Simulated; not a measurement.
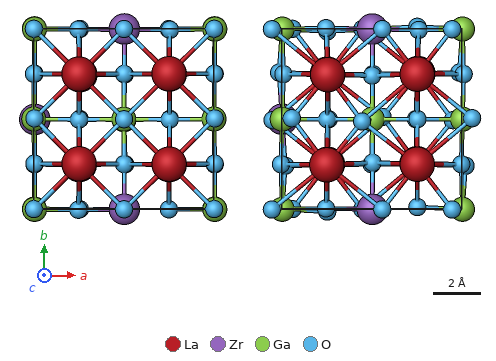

Two geometries of a defect cell of composition La8Zr2Ga6O24, drawn at one scale. One is the start of a relaxation, the other its converged end. Style: ball-and-stick. Shown: the cell of the calculation (origin shifted), along the c axis.

These are results of an electronic-structure code, DFT, PBEsol, PAW, plane waves, not measurements. Settings: plane-wave cutoff 420 eV; k-point mesh 1 × 1 × 1; mesh shifted by (0.25, 0.25, 0.25); collinear spin; atoms relaxed in a fixed cell; force threshold 0.03 eV/Å; at most 80 steps.

Which of the two is the end point?

The right one is the relaxed one. The energy falls by 2.786 eV per cell of the calculation in 13 geometry steps. Largest force component: 3.1 eV/Å at the start, 0.021 eV/Å at the end. The largest moves, 0.47 Å, are those of O atoms. Largest moves by element: O 0.47 Å, La 0.06 Å, Ga 0.04 Å, Zr 0.03 Å. The cell stays as it was. Some distances before and after: La–O 2.704 → 3.118 Å, La–O 2.691 → 3.086 Å, La–O 2.731 → 3.114 Å, La–O 2.757 → 2.399 Å. Bond angles that change, for instance: Ga–O–Ga 178.5° → 153.8°, Ga–O–Ga 178.4° → 154.2°, Zr–O–Ga 178.6° → 155.1°. The program noted that the starting moments weren't kept. The run took 2.8 min on 7 threads of Arm Neoverse-V2, peak memory 1.6 GiB.

Limits of the set-up: the periodic images lie only 7.7 Å apart, so the values are limited by the cell's size.
